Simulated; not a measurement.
## Geometry relaxation of C3H8Si (part 1 of 2)

- system: C3H8Si, SMILES CC(C)[SiH]
- method: MP2/6-31G*, RHF

The geometry comes from this level: PBE0-D4/def2-TZVP. Figures and captions count atoms from 1; the log counts them from 0 in places.

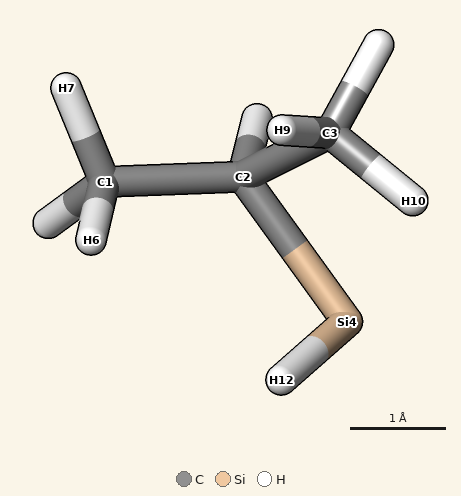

**Figure 1.** The input geometry (stick view, seen at a tilt; atoms are numbered from 1 in the order of the input). Bond lengths as drawn: C–C 1.51 to 1.53 Å, C–H 1.09 to 1.15 Å, C–Si 1.90 Å and H–Si 1.53 Å.

## The input
```yaml
crystal:
  periodic: [false, false, false]
  atoms:
    - symbol: C
      position_ang: [-0.253100, 0.907000, -1.062800]
    - symbol: C
      position_ang: [0.097600, -0.436300, -0.460200]
    - symbol: C
      position_ang: [0.789900, -0.357500, 0.904100]
    - symbol: Si
      position_ang: [-1.169000, -1.505700, 0.467600]
    - symbol: H
      position_ang: [-0.840100, 0.787500, -1.976500]
    - symbol: H
      position_ang: [-0.850600, 1.498900, -0.364400]
    - symbol: H
      position_ang: [0.640200, 1.486400, -1.322400]
    - symbol: H
      position_ang: [0.694200, -1.034400, -1.150400]
    - symbol: H
      position_ang: [0.750400, 0.645900, 1.325000]
    - symbol: H
      position_ang: [0.284700, -1.010900, 1.698600]
    - symbol: H
      position_ang: [1.807500, -0.747500, 0.908500]
    - symbol: H
      position_ang: [-1.874800, -0.288600, 1.067000]
basis:
  gaussian:
    orbitals: "6-31G*"
output:
  orbitals: {seedname: orbitals}
correlation:
  method: mp2
total_charge: 0
relax:
  f_tol: 0.002
```

Machine: 1 thread of Arm Neoverse V2, 24 GiB of memory available, shared host.

Command:
```bash
dft run molecule.yaml --threads 1 --pin off --max-ram 3480MiB --events-out events.jsonl --progress --plain --runs-dir runs
```

## Output
```
The last accepted step is kept in runs//last_step.txt (removed where the run ends without a failure and the disk answers)
Functional definition: HF
  name "HF"
  exchange = exact_x
  correlation = 0
these checks for a lower state are left out or cut short: cluster_reference
941 factors; integrals over basis functions are off by at most 3.8e-4 eV
mean field evaluation 1: about -11075.4513 eV, gradient 2.6e1 eV
mean field evaluation 2: about -11075.5273 eV, gradient 2.6e1 eV
mean field evaluation 4: about -11077.6421 eV, gradient 3.5e0 eV
mean field evaluation 8: about -11077.6856 eV, gradient 1.9e-1 eV
mean field -11077.68596016 eV, -407.0974503108 hartree, gradient 4.7e-6 eV, S^2 0.000000; 0 other end points of the search recorded, 0 dependent functions left out
8 core orbitals not correlated: weight in the atoms' cores, before any rotation towards them, 1.000 or more for the frozen orbitals, at most 0.000 for the correlated occupied ones
reference -11077.68596016 eV, -407.0974503108 hartree; 12, 12 occupied and 60, 60 virtual orbitals, 941 factors
second order -12.89763914 eV of doubles, -0.00000000 eV of singles
the calculation of the forces begins
relax step   1: F+E_penalty+E_count = -11090.58359930 eV  Δ(F+E_penalty+E_count) = +0.000e0 eV  max|allowed force component| = 3.472e-1 eV/Å  Δτ_max = 0.0000 Å  (50 SCF iters, accepted)
these checks for a lower state are left out or cut short: starts, cluster_reference, orbital_swaps, neighbouring_geometries, increment
941 factors; integrals over basis functions are off by at most 3.9e-4 eV
mean field evaluation 16: about -11077.6354 eV, gradient 5.9e-3 eV
mean field -11077.71289530 eV, -407.0984401587 hartree, gradient 3.5e-6 eV, S^2 0.000000; 0 other end points of the search recorded, 0 dependent functions left out
[... from here on the field's lines of each further geometry are left out, up to the last ...]
relax step   2: F+E_penalty+E_count = -11090.59467588 eV  Δ(F+E_penalty+E_count) = -1.108e-2 eV  max|allowed force component| = 3.016e-1 eV/Å  Δτ_max = 0.0300 Å  (42 SCF iters, accepted)
relax step   3: F+E_penalty+E_count = -11090.60788892 eV  Δ(F+E_penalty+E_count) = -1.321e-2 eV  max|allowed force component| = 1.083e-1 eV/Å  Δτ_max = 0.0609 Å  (43 SCF iters, accepted)
relax step   4: F+E_penalty+E_count = -11090.60602105 eV  Δ(F+E_penalty+E_count) = +1.868e-3 eV  max|allowed force component| = 2.925e-1 eV/Å  Δτ_max = 0.0303 Å  (40 SCF iters, rejected (line search))
relax step   5: F+E_penalty+E_count = -11090.60975475 eV  Δ(F+E_penalty+E_count) = -1.866e-3 eV  max|allowed force component| = 3.475e-2 eV/Å  Δτ_max = 0.0147 Å  (35 SCF iters, accepted)
relax step   6: F+E_penalty+E_count = -11090.61116915 eV  Δ(F+E_penalty+E_count) = -1.414e-3 eV  max|allowed force component| = 7.291e-2 eV/Å  Δτ_max = 0.0459 Å  (41 SCF iters, accepted)
relax step   7: F+E_penalty+E_count = -11090.61197437 eV  Δ(F+E_penalty+E_count) = -8.052e-4 eV  max|allowed force component| = 4.772e-2 eV/Å  Δτ_max = 0.0306 Å  (40 SCF iters, accepted)
relax step   8: F+E_penalty+E_count = -11090.61238324 eV  Δ(F+E_penalty+E_count) = -4.089e-4 eV  max|allowed force component| = 7.170e-2 eV/Å  Δτ_max = 0.0565 Å  (42 SCF iters, accepted)
relax step   9: F+E_penalty+E_count = -11090.61276987 eV  Δ(F+E_penalty+E_count) = -3.866e-4 eV  max|allowed force component| = 1.522e-1 eV/Å  Δτ_max = 0.0476 Å  (40 SCF iters, accepted)
relax step  10: F+E_penalty+E_count = -11090.60678584 eV  Δ(F+E_penalty+E_count) = +5.984e-3 eV  max|allowed force component| = 6.564e-1 eV/Å  Δτ_max = 0.1953 Å  (39 SCF iters, rejected (line search))
relax step  11: F+E_penalty+E_count = -11090.60607170 eV  Δ(F+E_penalty+E_count) = +6.698e-3 eV  max|allowed force component| = 2.399e-1 eV/Å  Δτ_max = 0.0975 Å  (44 SCF iters, rejected (line search))
relax step  12: F+E_penalty+E_count = -11090.61590269 eV  Δ(F+E_penalty+E_count) = -3.133e-3 eV  max|allowed force component| = 2.348e-2 eV/Å  Δτ_max = 0.0470 Å  (41 SCF iters, accepted)
relax step  13: F+E_penalty+E_count = -11090.61805680 eV  Δ(F+E_penalty+E_count) = -2.154e-3 eV  max|allowed force component| = 2.442e-1 eV/Å  Δτ_max = 0.0975 Å  (41 SCF iters, accepted)
relax step  14: F+E_penalty+E_count = -11090.62012848 eV  Δ(F+E_penalty+E_count) = -2.072e-3 eV  max|allowed force component| = 2.819e-1 eV/Å  Δτ_max = 0.0687 Å  (39 SCF iters, accepted)
relax step  15: F+E_penalty+E_count = -11090.64224833 eV  Δ(F+E_penalty+E_count) = -2.212e-2 eV  max|allowed force component| = 1.829e-1 eV/Å  Δτ_max = 0.2000 Å  (42 SCF iters, accepted)
relax step  16: F+E_penalty+E_count = -11090.64448311 eV  Δ(F+E_penalty+E_count) = -2.235e-3 eV  max|allowed force component| = 3.207e-1 eV/Å  Δτ_max = 0.1097 Å  (41 SCF iters, accepted)
relax step  17: F+E_penalty+E_count = -11090.58008764 eV  Δ(F+E_penalty+E_count) = +6.440e-2 eV  max|allowed force component| = 1.087e0 eV/Å  Δτ_max = 0.2000 Å  (41 SCF iters, rejected (line search))
relax step  18: F+E_penalty+E_count = -11090.65718515 eV  Δ(F+E_penalty+E_count) = -1.270e-2 eV  max|allowed force component| = 2.052e-1 eV/Å  Δτ_max = 0.0991 Å  (41 SCF iters, accepted)
relax step  19: F+E_penalty+E_count = -11090.66209349 eV  Δ(F+E_penalty+E_count) = -4.908e-3 eV  max|allowed force component| = 8.290e-2 eV/Å  Δτ_max = 0.0712 Å  (39 SCF iters, accepted)
relax step  20: F+E_penalty+E_count = -11090.66281977 eV  Δ(F+E_penalty+E_count) = -7.263e-4 eV  max|allowed force component| = 3.121e-2 eV/Å  Δτ_max = 0.0207 Å  (34 SCF iters, accepted)
relax step  21: F+E_penalty+E_count = -11090.66290317 eV  Δ(F+E_penalty+E_count) = -8.340e-5 eV  max|allowed force component| = 8.766e-3 eV/Å  Δτ_max = 0.0046 Å  (34 SCF iters, accepted)
relax step  22: F+E_penalty+E_count = -11090.66291739 eV  Δ(F+E_penalty+E_count) = -1.421e-5 eV  max|allowed force component| = 2.622e-3 eV/Å  Δτ_max = 0.0030 Å  (34 SCF iters, accepted)
8 core orbitals not correlated: weight in the atoms' cores, before any rotation towards them, 1.000 or more for the frozen orbitals, at most 0.000 for the correlated occupied ones
reference -11077.97353143 eV, -407.1080183600 hartree; 12, 12 occupied and 60, 60 virtual orbitals, 941 factors
second order -12.68938712 eV of doubles, -0.00000000 eV of singles
the calculation of the forces begins
relax step  23: F+E_penalty+E_count = -11090.66291855 eV  Δ(F+E_penalty+E_count) = -1.163e-6 eV  max|allowed force component| = 9.677e-4 eV/Å  Δτ_max = 0.0010 Å  (31 SCF iters, accepted)
these checks for a lower state are left out or cut short: cluster_reference
941 factors; integrals over basis functions are off by at most 4.6e-4 eV
mean field -11077.97353143 eV, -407.1080183600 hartree, gradient 1.1e-6 eV, S^2 0.000000; 1 other end points of the search recorded, 0 dependent functions left out; unrestricted orbitals would lower it
8 core orbitals not correlated: weight in the atoms' cores, before any rotation towards them, 1.000 or more for the frozen orbitals, at most 0.000 for the correlated occupied ones
reference -11077.97353143 eV, -407.1080183600 hartree; 12, 12 occupied and 60, 60 virtual orbitals, 941 factors
second order -12.68938712 eV of doubles, -0.00000000 eV of singles
the calculation of the forces begins
mean field evaluation 224: about -11077.9004 eV, gradient 2.6e-1 eV
```

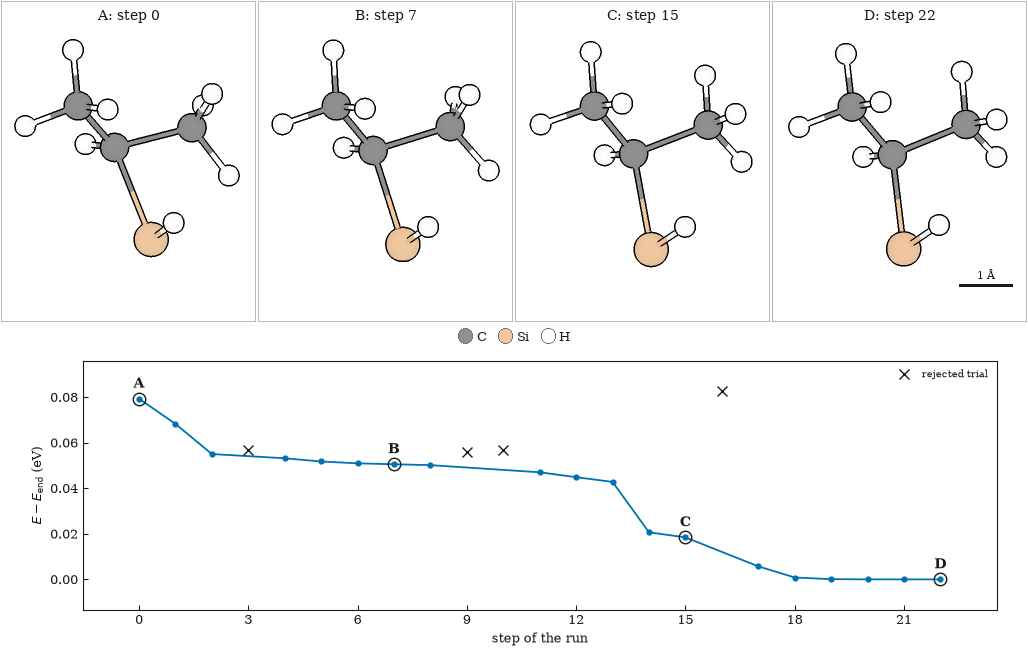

**Figure 2.** Frames of the relaxation (ball-and-stick view, seen at a tilt) above the curves, on which the letters mark them (the first geometry is step 0 here and step 1 in the log).

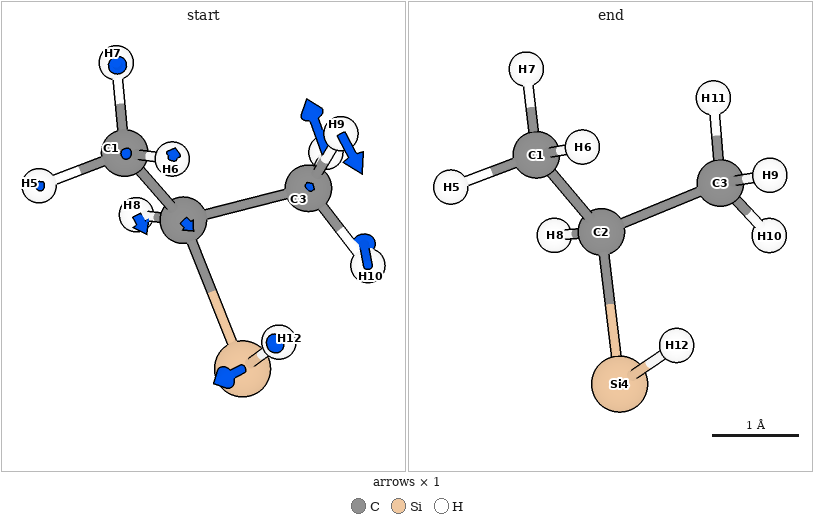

**Figure 3.** Before (left) and after (right) the relaxation, at one scale (ball-and-stick view, seen at a tilt). The blue arrows give the displacements, at true length. The largest moves after the best rigid fit, 0.84 Å, are those of H10 and H11. By element the largest moves are H 0.84 Å, Si 0.57 Å, C 0.19 Å. Among the contacts that change: C3–H10 1.146 → 1.097 Å, C1–C2 1.513 → 1.533 Å, C2–Si4 1.900 → 1.917 Å, C2–C3 1.532 → 1.538 Å. Among the angles that change: C3–C2–Si4 84.0° → 108.1°, C1–C2–Si4 122.7° → 112.8°, H10–C3–H11 101.8° → 107.1°. The energy falls by 0.079 eV in 22 geometry steps. Largest force component: 0.35 eV/Å at the start, 0.00097 eV/Å at the end. The line search rejected the trial steps at points 3, 9, 10, 16 (counted from 0) and went back. (Atoms are counted from 1 in the order of the input.)

```
Total energy: -11090.66291855 eV, -407.5743447354 hartree
Atom 0 at    -0.184340     0.818425    -1.027029 Å, force    -0.000108     0.000366    -0.000195 eV/Å
Atom 1 at     0.010287    -0.522699    -0.310168 Å, force    -0.000968    -0.000308     0.000567 eV/Å
Atom 2 at     0.868331    -0.340210     0.953378 Å, force     0.000372     0.000268     0.000207 eV/Å
Atom 3 at    -1.647187    -1.335258     0.208099 Å, force    -0.000868     0.000654     0.000688 eV/Å
Atom 4 at    -0.787219     0.721024    -1.937014 Å, force    -0.000004     0.000085    -0.000026 eV/Å
Atom 5 at    -0.681105     1.539008    -0.369413 Å, force     0.000146     0.000052     0.000123 eV/Å
Atom 6 at     0.782863     1.242936    -1.322230 Å, force     0.000009    -0.000054    -0.000049 eV/Å
Atom 7 at     0.540248    -1.206799    -0.985397 Å, force     0.000716    -0.000214    -0.000416 eV/Å
Atom 8 at     0.395235     0.363249     1.646514 Å, force    -0.000047     0.000079     0.000019 eV/Å
Atom 9 at     1.038634    -1.282166     1.488506 Å, force     0.000076    -0.000043    -0.000093 eV/Å
Atom 10 at     1.853409     0.062623     0.690138 Å, force     0.000003    -0.000014     0.000030 eV/Å
Atom 11 at    -2.112255    -0.115334     0.998716 Å, force     0.000673    -0.000872    -0.000854 eV/Å
Dipole moment:     0.209892     0.172147    -0.036626 e Å
Checks for a lower state left out: cluster_reference
```

## Trajectory as extended XYZ (Å, eV, eV/Å), 23 frames, from step=1 to step=23
```
12
Properties=species:S:1:pos:R:3:forces:R:3 step=1 energy=-11090.58360
C    -0.2531    0.9070   -1.0628   -0.0209   0.1985  -0.0734
C     0.0976   -0.4363   -0.4602   -0.0059  -0.1990  -0.0748
C     0.7899   -0.3575    0.9041    0.0213  -0.1050   0.3472
Si   -1.1690   -1.5057    0.4676   -0.3106  -0.0356  -0.0043
H    -0.8401    0.7875   -1.9765   -0.0295  -0.0196  -0.0484
H    -0.8506    1.4989   -0.3644   -0.0129   0.0133   0.0394
H     0.6402    1.4864   -1.3224    0.0384   0.0095   0.0124
H     0.6942   -1.0344   -1.1504    0.0523  -0.0087  -0.0474
H     0.7504    0.6459    1.3250    0.0245   0.0773   0.0097
H     0.2847   -1.0109    1.6986    0.1473   0.1523  -0.0805
H     1.8075   -0.7475    0.9085    0.0657   0.0168  -0.0492
H    -1.8748   -0.2886    1.0670    0.0303  -0.0998  -0.0307
12
Properties=species:S:1:pos:R:3:forces:R:3 step=2 energy=-11090.59468
C    -0.2503    0.9074   -1.0601   -0.0281   0.0941  -0.0528
C     0.0905   -0.4444   -0.4588   -0.0421  -0.0724  -0.0419
C     0.7925   -0.3548    0.9047    0.0435  -0.0958   0.3016
Si   -1.1880   -1.5113    0.4636   -0.1633  -0.0783  -0.0698
H    -0.8330    0.7940   -1.9789   -0.0026  -0.0002  -0.0117
H    -0.8479    1.4988   -0.3601   -0.0032  -0.0005   0.0099
H     0.6500    1.4821   -1.3093    0.0093  -0.0076   0.0086
H     0.6914   -1.0396   -1.1499    0.0043  -0.0067  -0.0153
H     0.7591    0.6553    1.3142    0.0109   0.0265  -0.0135
H     0.2981   -0.9982    1.7069    0.1277   0.1272  -0.0735
H     1.8138   -0.7387    0.8952    0.0202   0.0202  -0.0263
H    -1.8994   -0.3058    1.0666    0.0234  -0.0064  -0.0154
12
Properties=species:S:1:pos:R:3:forces:R:3 step=3 energy=-11090.60789
C    -0.2510    0.9055   -1.0508    0.0112  -0.0943   0.0389
C     0.0708   -0.4605   -0.4486   -0.0146   0.0776   0.0182
C     0.8037   -0.3523    0.9138    0.0820  -0.0091   0.0364
Si   -1.2329   -1.5321    0.4366   -0.0482   0.1083  -0.0476
H    -0.8168    0.8054   -1.9829    0.0193   0.0067   0.0274
H    -0.8532    1.4956   -0.3528   -0.0029  -0.0056  -0.0198
H     0.6641    1.4694   -1.2733   -0.0346  -0.0177  -0.0056
H     0.6728   -1.0510   -1.1446    0.0054  -0.0010   0.0199
H     0.7839    0.6719    1.2940   -0.0189  -0.0369  -0.0386
H     0.3437   -0.9689    1.7346    0.0129   0.0125  -0.0059
H     1.8324   -0.7185    0.8675   -0.0441   0.0221  -0.0143
H    -1.9406   -0.3198    1.0405    0.0327  -0.0627  -0.0091
12
Properties=species:S:1:pos:R:3:forces:R:3 step=4 energy=-11090.60602 accepted=F
C    -0.2523    0.9022   -1.0446    0.0262  -0.0450   0.0490
C     0.0648   -0.4610   -0.4403    0.0315   0.0102   0.0124
C     0.8102   -0.3516    0.9183    0.0037   0.0018  -0.0349
Si   -1.2561   -1.5227    0.4195    0.1308  -0.2925  -0.1576
H    -0.8112    0.8030   -1.9791   -0.0139  -0.0035  -0.0199
H    -0.8577    1.4939   -0.3517   -0.0103   0.0139  -0.0030
H     0.6641    1.4628   -1.2624    0.0034   0.0243  -0.0152
H     0.6645   -1.0533   -1.1363    0.0119  -0.0070   0.0003
H     0.7935    0.6748    1.2870   -0.0091   0.0285   0.0038
H     0.3625   -0.9603    1.7454   -0.0196  -0.0236   0.0062
H     1.8384   -0.7118    0.8563    0.0128   0.0015  -0.0103
H    -1.9439   -0.3313    1.0218   -0.1675   0.2915   0.1692
12
Properties=species:S:1:pos:R:3:forces:R:3 step=5 energy=-11090.60975
C    -0.2509    0.9029   -1.0481    0.0098  -0.0283   0.0183
C     0.0709   -0.4599   -0.4455    0.0008   0.0316   0.0063
C     0.8067   -0.3525    0.9152    0.0085  -0.0136   0.0219
Si   -1.2416   -1.5261    0.4262   -0.0279  -0.0054  -0.0347
H    -0.8148    0.8027   -1.9803   -0.0001  -0.0039   0.0003
H    -0.8548    1.4940   -0.3529   -0.0047  -0.0002  -0.0052
H     0.6625    1.4673   -1.2713   -0.0042   0.0037  -0.0065
H     0.6731   -1.0510   -1.1409   -0.0041  -0.0045   0.0096
H     0.7847    0.6718    1.2912   -0.0063   0.0053  -0.0064
H     0.3491   -0.9679    1.7363    0.0128   0.0030  -0.0003
H     1.8346   -0.7154    0.8640    0.0104   0.0064  -0.0103
H    -1.9426   -0.3209    1.0403    0.0050   0.0059   0.0071
12
Properties=species:S:1:pos:R:3:forces:R:3 step=6 energy=-11090.61117
C    -0.2467    0.9006   -1.0484    0.0147  -0.0078  -0.0132
C     0.0636   -0.4590   -0.4333    0.0085  -0.0040  -0.0123
C     0.8133   -0.3497    0.9211   -0.0551  -0.0729  -0.0050
Si   -1.2774   -1.5218    0.4012    0.0292   0.0294  -0.0013
H    -0.8069    0.7950   -1.9828    0.0053  -0.0032   0.0054
H    -0.8508    1.5035   -0.3642   -0.0051   0.0014   0.0184
H     0.6706    1.4579   -1.2747   -0.0069  -0.0032   0.0049
H     0.6585   -1.0587   -1.1281    0.0133   0.0038  -0.0056
H     0.7645    0.6667    1.3140   -0.0128   0.0311  -0.0089
H     0.3860   -0.9945    1.7302    0.0039  -0.0078   0.0317
H     1.8522   -0.6760    0.8491    0.0233   0.0189  -0.0250
H    -1.9500   -0.3192    1.0501   -0.0183   0.0144   0.0109
```

Time and hardware: the run behind this (12 atoms in its input) needed 57 s on one thread of Arm Neoverse V2. The machine was shared with other jobs. The program was a development build.
